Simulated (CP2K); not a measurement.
# C 1s spectrum of methanesulfonic acid

Methanesulfonic acid (CH₄O₃S) as a free molecule: its C 1s excitations, computed by linear-response time-dependent DFT in CP2K (PBE with 45 % exact exchange, aug-cc-pVDZ basis) at a relaxed geometry; the core level is corrected by the GW2X method. Each line is drawn as a Gaussian of 0.6 eV full width. The dashed line marks the ionisation threshold.

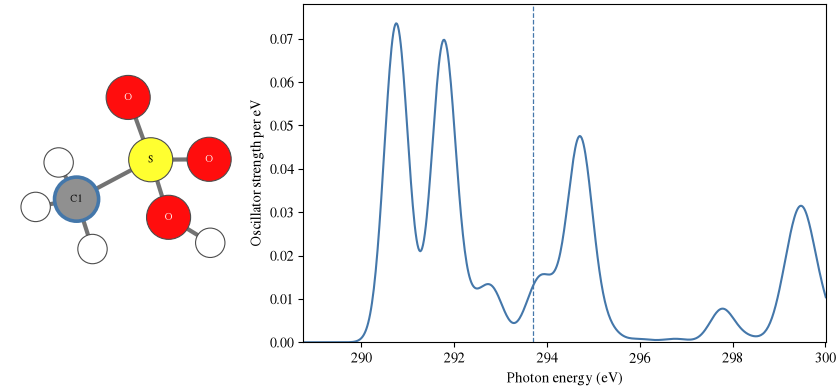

The first maximum lies at 290.8 eV, 2.9 eV below the threshold at 293.7 eV. Against measured spectra such C 1s lines come out up to 2.5 eV too high, by how much varies from molecule to molecule. Vibrations aren't included. Above the threshold the continuum is cut into single lines by the finite basis, so their positions mean little.

Run time: 18 s on 2 threads of Arm Neoverse V2, shared host (CP2K, core-level spectrum, PBEh(45%), all-electron, CH4O3S, 9 atoms, basis aug-cc-pVDZ).
